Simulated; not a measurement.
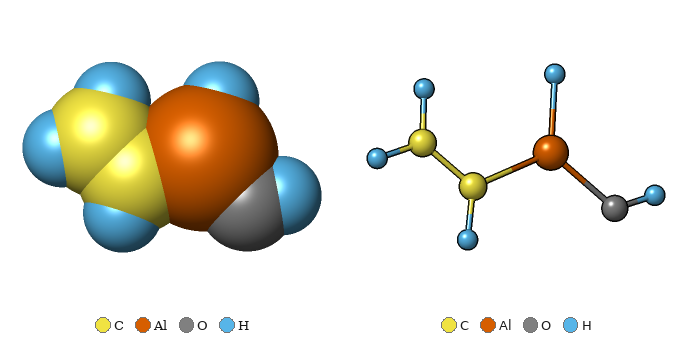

Both panels show the same species.

The geometry was computed by an optimisation with PBE0-D4/def2-TZVP. No frequency run is at hand to confirm it as a minimum.

> Give the formula.

C₂H₅AlO, 9 atoms: 2 carbon, 5 hydrogen, 1 aluminium and 1 oxygen.

> How many bonds of each kind are drawn?

3 C–H, 1 C–C, 1 O–H, 1 C–Al, 1 Al–H, 1 Al–O. Sticks follow a distance rule.

> Which point group does it belong to?

Cs.

> How many sets of symmetry-equivalent atoms are there?

9: 1 C, 1 C, 1 Al, 1 O, 1 H, 1 H, 1 H, 1 H, 1 H.

More results for the same structure follow; atom numbers are the same in all pictures, views and colours differ.

Shape

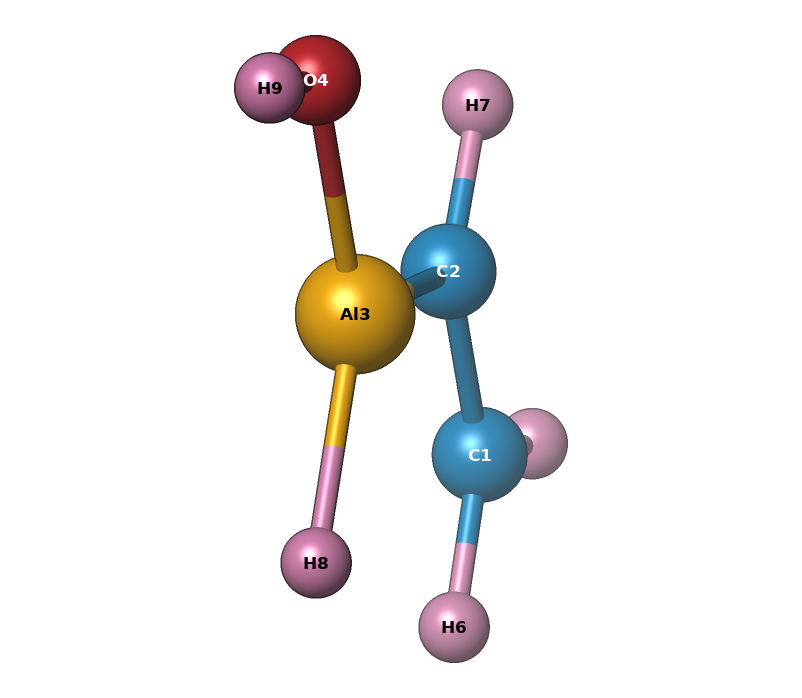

C2 lies behind Al3. The molecule seen a little off the Al3–C2 bond, Al3 in front. Atoms fade into the background with distance from the viewer. No frequency run is at hand to confirm it as a minimum.

> What is the torsion angle O4–Al3–C2–C1? The sign is positive where the front bond must turn clockwise to cover the back bond.

180°, antiperiplanar (anti).

Electronic properties

No frequency run is at hand to confirm it as a minimum. Method: RKS r2SCAN-D4/def2-TZVPP.

> Estimate the dispersion correction.

−3.4 kJ/mol.

Dipole moment

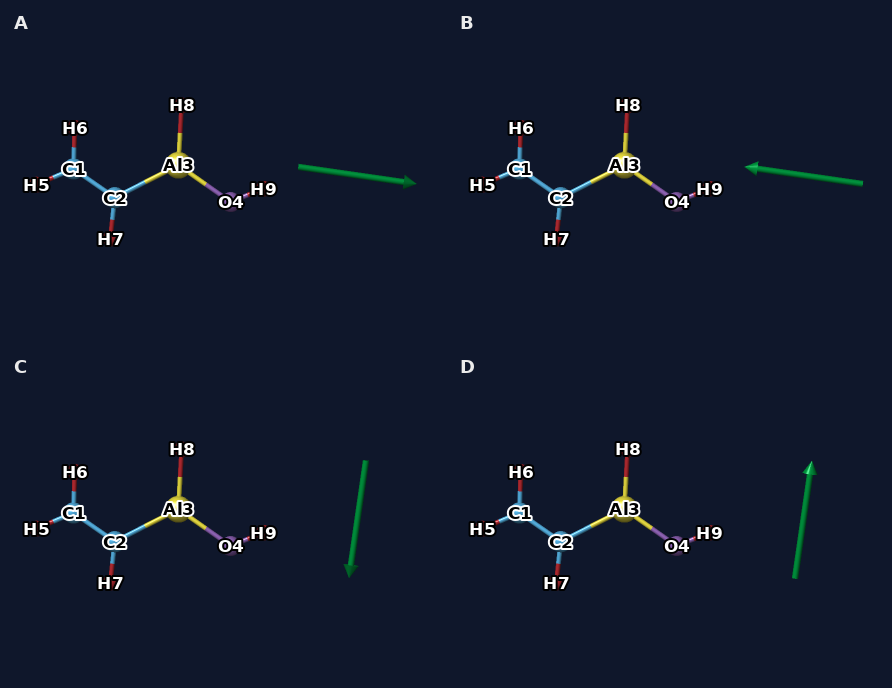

The same molecule four times, each with an arrow. No frequency run is at hand to confirm it as a minimum. Method: RKS PBE0-D4/def2-TZVP.

> Which arrow points along the dipole moment, from the negative to the positive end?

D. The dipole moment is 0.62 D; it points from the side of H7 to the side of H8 (the outermost atoms at the two ends).

Charges

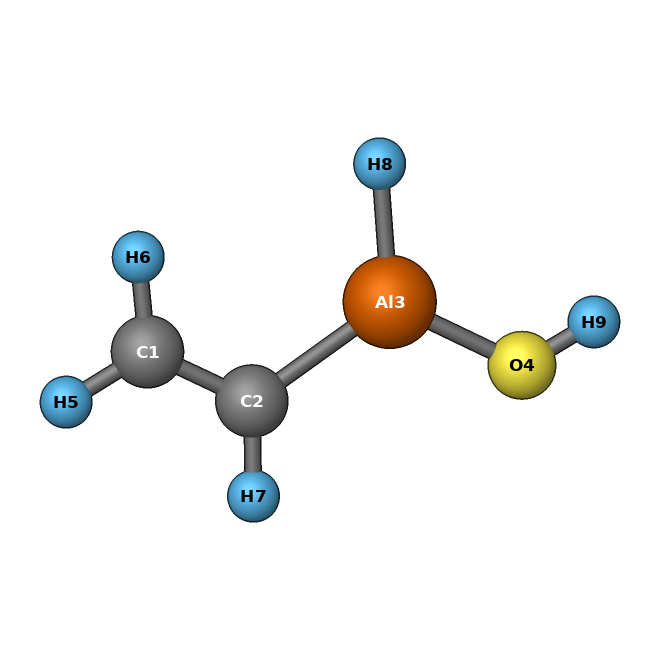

The questions are on Mulliken charges. No frequency run is at hand to confirm it as a minimum. Properties computed with RKS PBE0-D4/def2-TZVP.

List the Mulliken charges.

| atom | value (e) |
| --- | --- |
| C1 | −0.24 |
| C2 | −0.30 |
| Al3 | 0.48 |
| O4 | −0.55 |
| H5 | 0.12 |
| H6 | 0.13 |
| H7 | 0.13 |
| H8 | −0.10 |
| H9 | 0.31 |

Mulliken values depend strongly on the basis set and can even reverse the polarity of a bond.

Wall times with 9 atoms in the input: r2SCAN-D4/def2-TZVPP, 4.5 s; PBE0-D4/def2-TZVP, 29 s. They ran on 2 threads of Arm Neoverse V1. Launch command: `dft run in.yaml --threads 2 --pin off --events-out ev --progress --plain --max-ram 4352MiB`. Each time covers all that its run computed. The hosts were shared with other jobs. The program was a development build.
